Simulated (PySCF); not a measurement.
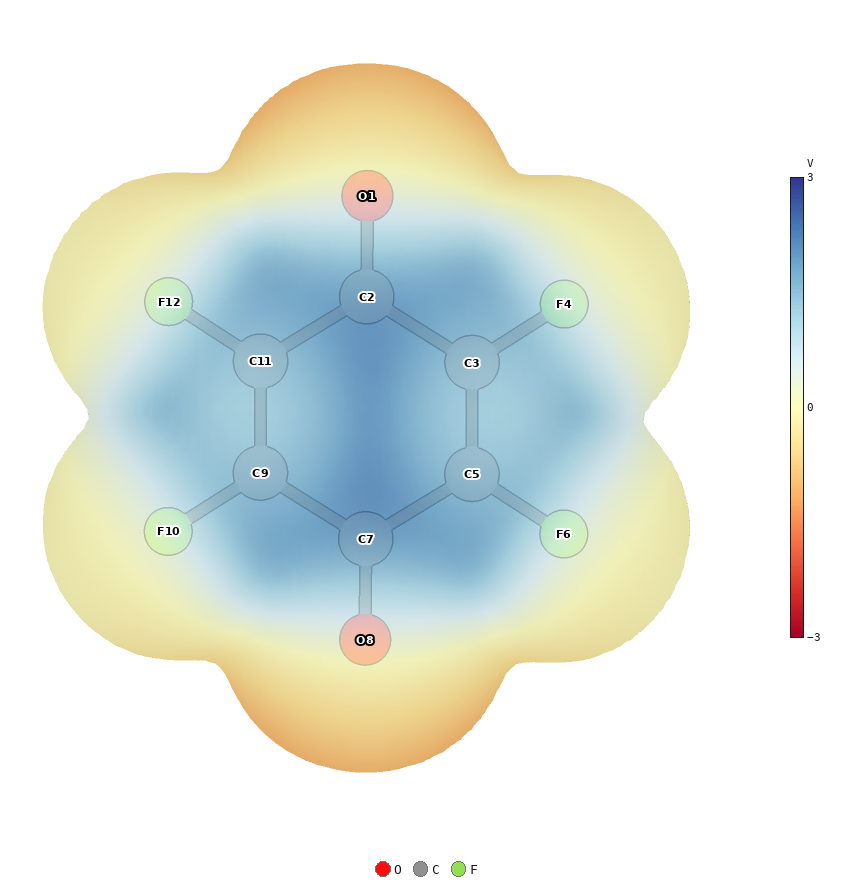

C$_{6}$F$_{4}$O$_{2}$ (p-fluoranil). The electrostatic potential painted on the density surface at 0.002 e/bohr³, seen across its widest extent; the colour scale runs from red (negative) to blue (positive).

Geometry: PBE0-D3(BJ)/def2-SVP.

Theory: DFT single point, gas phase, functional wB97X in PySCF.

The calculation's input:

```
{"job": {"kind": "sp", "xc": "wB97X", "basis": "ma-def2-SVP", "d3": "d3bj", "grid": 2}, "charge": 0, "multiplicity": 1}
O      2.654265    -0.050614     0.032552
C      1.449790    -0.027078    -0.006435
C      0.647801    -1.278751    -0.044455
F      1.335176    -2.393556    -0.064130
C     -0.694631    -1.253678     0.039557
F     -1.422649    -2.342299     0.062991
C     -1.449440     0.026995    -0.002413
O     -2.653906     0.049455    -0.041979
C     -0.647379     1.278673     0.035812
F     -1.334545     2.393606     0.055732
C      0.695040     1.253587    -0.048311
F      1.422759     2.342394    -0.071245
```

Run with:

```sh
OMP_NUM_THREADS=1 python redox_run.py task.json out
```

Q: Where is the surface potential most negative and most positive?

A: The most negative region (about −1.0 V, or −23 kcal/mol for a unit charge) lies over O1 and O8, the most positive (about +2.1 V, or +48 kcal/mol for a unit charge) over the π face of C2 and C7.

Q: How polar is the molecule by this calculation?

A: Its dipole moment is zero.

The PySCF run behind this (12 atoms in its input) took 19 s of wall time on one thread of Arm Neoverse V2, with a peak memory of 1 GiB. The host was shared with other jobs.
